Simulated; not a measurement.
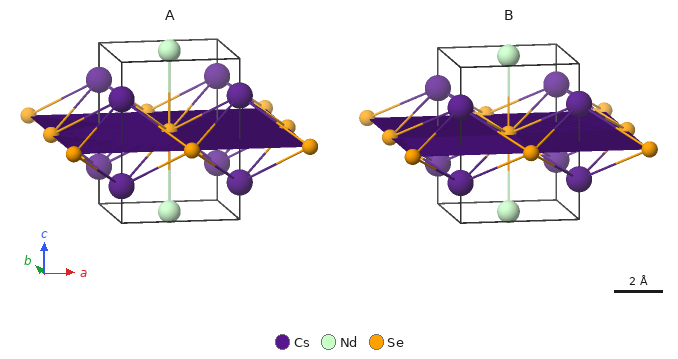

Two geometries of a crystal of Cs2NdSe (a generated structure, set up in P4/mmm) (coarse preliminary run), drawn at one scale. One is the start of a relaxation, the other its converged end. Style: polyhedral. Shown: the cell of the calculation, slightly off an axis.

All numbers below come from DFT PBE, scalar-relativistic, plane waves, PAW; 4f electrons in the core of a trivalent norm-conserving potential. Settings: plane-wave cutoff 660 eV; k-point mesh 4 × 4 × 4; occupations gaussian; smearing width 0.1 eV; no spin polarisation; cell and atoms relaxed; force threshold 0.04 eV/Å; at most 70 steps.

Which of the two is the end point?

Structure B is the relaxed one. After 2 accepted moves (3 points after the start) the energy has fallen by 101 meV per atom. Largest force component: 1.8 eV/Å at the start, 0.0091 eV/Å at the end. The pressure goes from −0.37 to −0.17 GPa. The SCF was repeated once at an unchanged geometry on a basis and grid sized afresh for the cell, which shifted the energy by less than 0.05 meV per atom at most. The largest moves relative to the cell, 0.19 Å, are those of Cs atoms. Se and Nd stay in place. Cell: a = b 5.105 → 5.121 Å (+0.3 %), c 6.922 → 6.699 Å (−3.2 %). Volume −2.6 %. Some distances before and after: Cs–Cs 3.739 → 3.244 Å, Cs–Cs 3.182 → 3.455 Å, Nd–Se 3.461 → 3.349 Å, Cs–Se 4.066 → 3.967 Å. Among the angles between lasting bonds that change: Se–Cs–Se 125.2° → 131.7°, Se–Cs–Se 77.8° → 80.4°. The space group stays P4/mmm (No. 123). The run took 100 s on 1 thread of Intel(R) Xeon(R) Processor @ 2.50GHz (Skylake/Cascade Lake) (shared host), peak memory 0.58 GiB.
